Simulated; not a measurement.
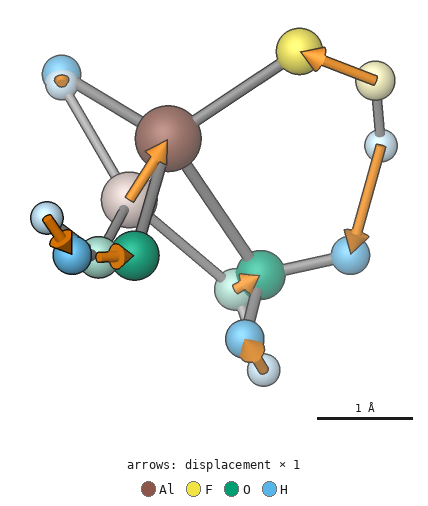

A relaxation of AlH4O2F. The starting structure is drawn faded, the final one solid; orange arrows show the displacements, at their true length. The two geometries are superimposed by the best rigid fit.

The picture is a ball-and-stick view, seen at a tilt.

The run was meant to prepare an end point of a later path (reaction) calculation, from a guessed geometry; whether the relaxed structure still is that end point isn't judged here.

Computed with RKS PBE0-D4/def2-SVP.

The input:
```yaml
crystal:
  periodic: [false, false, false]
  atoms:
    - { symbol: Al, position_ang: [0.081976, 0.46045, -0.287144] }
    - { symbol: F, position_ang: [-0.204117, -0.2068, 2.499783] }
    - { symbol: O, position_ang: [1.616114, -0.081639, -0.777433] }
    - { symbol: H, position_ang: [1.809424, -0.893105, -1.247944] }
    - { symbol: H, position_ang: [-1.29558, -0.161374, -0.710557] }
    - { symbol: O, position_ang: [0.058227, 1.945606, 0.645817] }
    - { symbol: H, position_ang: [0.878724, 2.43408, 0.753898] }
    - { symbol: H, position_ang: [-0.271368, 0.715682, 2.439979] }
basis:
  gaussian: { orbitals: def2-SVP }
hamiltonian:
  xc: pbe0
  dispersion: d4
relax:
  f_tol: 0.03
  max_steps: 50
output:
  orbitals: {}
```

Command:
```bash
dft run input.yaml --threads 1 --pin off --max-ram 2048MiB --backend cpu --events-out ev --progress --plain --runs-dir out
```

What did the optimiser do to the structure, and how much energy did it gain?

Answer. The atom that moves furthest after the best rigid fit is H8 (1.23 Å). By element the largest moves are H 1.23 Å, F 0.91 Å, Al 0.77 Å, O 0.48 Å. Among the contacts that change: F2–H8 0.927 → 2.524 Å, O6–H8 2.200 → 0.969 Å, Al1–F2 2.880 → 1.685 Å, Al1–O6 1.754 → 1.980 Å. New bonds form, among them: Al1–F2 (2.88 → 1.68 Å), O6–H8 (2.20 → 0.97 Å). Bonds break, among them: F2–H8 (0.93 → 2.52 Å). Bond angles that change, for instance: O3–Al1–O6 115.8° → 84.9°, Al1–O6–H7 118.6° → 94.3°, H5–Al1–O6 117.8° → 113.1°. The energy falls by 134.1 kJ/mol in 20 accepted moves (24 points after the start). Largest force component: 0.83 eV/Å at the start, 0.026 eV/Å at the end. The line search rejected the trial steps at points 13, 18, 21, 23 of the run, counted from 0. The forces were under the threshold at step 22 (counted from 0), but the run went on from there. The run took 75 s on 1 thread of Arm Neoverse V1 (shared host), peak memory 0.15 GiB.

Limits of the set-up: the start holds two separate molecules, 2.2 Å apart at their closest, whose relative position is a soft coordinate.
